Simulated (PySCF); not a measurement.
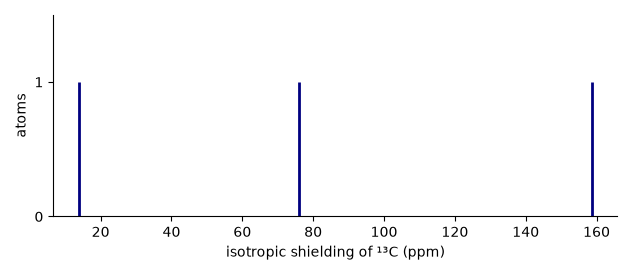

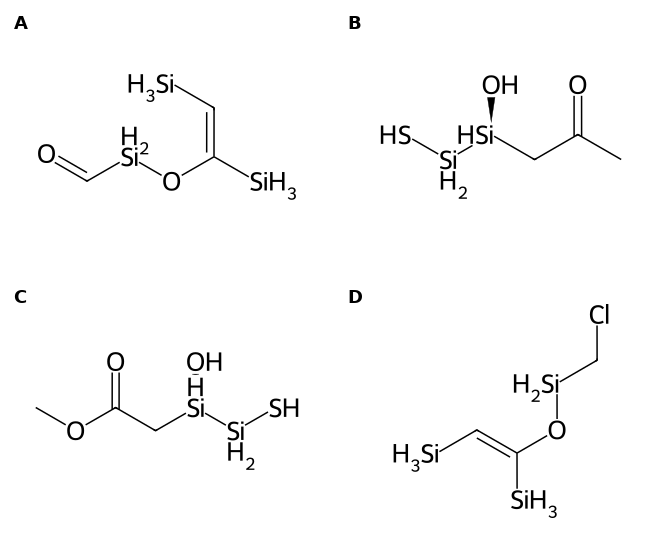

The sticks are computed shieldings of one of the molecules, for one fixed geometry (GFN2-xTB) with near-equal lines merged to their mean. Low shielding means a high chemical shift. Method: GIAO PBE0/pcSseg-1 NMR shielding, non-relativistic, gas phase (PySCF 2.14.0).

Question: Match the spectrum to a structure.

Answer: D, `[SiH3]/C=C(\[SiH3])O[SiH2]CCl`. Its 3 C atoms give lines at 13.8, 75.9, 158.6 ppm.

The geometry is semi-empirical. Around Si such bond lengths and angles can be off by a tenth of an ångström or more and by several degrees, and values that hang on the shape move with them.

Time and hardware: 4 timed runs behind this (PBE0/pcSseg-1 NMR shielding; inputs of 18 to 19 atoms) needed 74 to 91 s of wall time each, on one thread of Arm Neoverse N1. The hosts were shared with other jobs, which can slow a run.
